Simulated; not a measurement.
## Single-point calculation, with input and output: Au

System: Au (I4₁/amd, 2 atoms in the cell).
Method: DFT, PBE, all-electron LAPW, scalar-relativistic.

It belongs to a series of runs on one base structure; here: volume scaled by 0.45, LAPW.

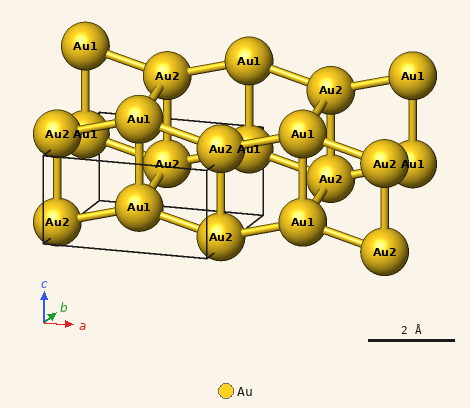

Figure 1. The structure (ball-and-stick view of the cell 2 times as large as that of the calculation, set on its symmetry axes, repeated 2 × 1 × 2, seen slightly off an axis; atoms are numbered from 1 in the order of the input).

## Input file
```yaml
crystal:
  lattice:
    - [-2.0325927051, 2.0325927051, 1.0739854708]
    - [2.0325927051, -2.0325927051, 1.0739854708]
    - [2.0325927051, 2.0325927051, -1.0739854708]
  atoms:
    - { symbol: Au, position: [-0.375, -0.125, -0.25] }
    - { symbol: Au, position: [0.375, 0.125, 0.25] }
kpoints:
  mp_grid: { grid: [17, 17, 17] }
  band_path:
    path:
      - [0.0, 0.0, 0.0]
      - [0.0, 0.0, 0.5]
      - [-0.5, 0.5, 0.5]
      - [0.0, 0.0, 0.0]
      - [0.3197968939, 0.3197968939, -0.3197968939]
      - [-0.3197968939, 0.6802031061, 0.3197968939]
      - [-0.5, 0.5, 0.5]
      - [0.0, 0.0, 0.5]
      - [0.25, 0.25, 0.25]
    npoints: 8
scf:
  occupations: { method: fermi_dirac, width: 0.1 }
hamiltonian:
  xc: pbe
  pseudopotentials: { kind: all_electron, lapw: { basis_error: 0.001 } }
output:
  forces: true
  stress: true
  eigenvalues: true
  populations: true
  dos: { projected: true, de: 0.2, e_range: [-14, 8] }
```

Launched with:
```bash
dft run input.yaml --threads 1 --pin off --max-ram 2048MiB --backend cpu --events-out ev --progress --plain --runs-dir out
```

## The program's output
```
Au: projections on atomic orbitals take those of the free atom 1s2 2s2 2p6 3s2 3p6 3d10 4s2 4p6 4d10 4f14 5s2 5p6 5d10 6s1, of charge +0.00 (hamiltonian.pseudopotentials.projection_atoms)
LAPW: plane waves up to 11.775 Å⁻¹, error target 1.0e-3 eV per atom; small_component_spin mean_spin; Au in spheres of 1.051 Å, 51 of its electrons in bands, Dirac shells [] (how accurate: hamiltonian.pseudopotentials.lapw.basis_error, Limitations)
Engine: dft, x86_64-unknown-linux-gnu
Pseudopotentials: kind: all_electron
Pseudopotential: Au, LAPW, valence charge 51, lapw/all_electron/scalar/gaussian/Au, Koelling and Harmon's equation, gaussian nucleus
Functional definition: PBE
  parameter kappa = 0.804
  parameter beta = 0.06672455060314922
  exchange = pbe_x(kappa = kappa, mu = beta*pi^2/3)
  correlation = pbe_c(beta = beta)
name one with --spill-dir DIR, on a local disk that has 244.5 MiB free on top of a fifth of its size, which is kept free (a 1 TiB disk: 205.04 GiB free)
with nothing else changed it takes a maximum of at least 2.05 GiB, with nothing to spare, and 2.26 GiB leaves up to a tenth: --max-ram 2.26GiB where that set the maximum, else more of the term that did, and with no share typed, where 2.26 GiB is over 0.88 of the host's memory or its container's limit, a share of 0.88 or more that holds the maximum too (--max-ram-frac F), where one does; The budget is ten elevenths of this run's memory maximum, which was set by `override`, `--max-ram`. Only more of that lifts it, as far as the next of its terms, where there is one: `probe`, the memory found free on the host or within its container's limit (plus what this process already holds); `hard-limit-fraction`, `--max-ram-frac`'s share of the host's memory or its container's limit, at most the whole. Or run on fewer --threads (every phase holds memory for each worker), or reduce the deck (k-points, bands, cutoff, basis.xc_grid; a resume cannot: its deck is fixed); --dry-run prints the memory plan (there is none under scf.eigensolver.kind: dense, nor of a phonons: deck that is refused for the q-mesh of its integrals; under relax.cell it leaves out what runs after the relaxation; the manual's page Python interface lists what else it leaves out, under The engine at run.memory_plan())
```

## What the run reported

```tsv
quantity	value
outcome	refused by the program
space group (tolerance 0.01 Å)	I4₁/amd (141)
hardware	1 thread of Intel Xeon (Granite Rapids), 64 GiB of memory available, shared host
```

## What went wrong

The program refused the input: “memory limit exceeded: the `scf loop` phase needs 2.05 GiB against the run's memory maximum of 2.00 GiB; largest carriers: full-potential states 0.75 GiB, full-potential basis 0.52 GiB, wavefunctions 0.35 GiB, unmodelled-tail allowance 0.28 GiB, full-potential band sums 0.10 GiB …”

Run time: the run behind this (2 atoms in its input) lasted 1.1 s of wall time on one thread of Intel Xeon 6975P-C (Granite Rapids). The machine was shared, so the time is rough. The program was a development build.
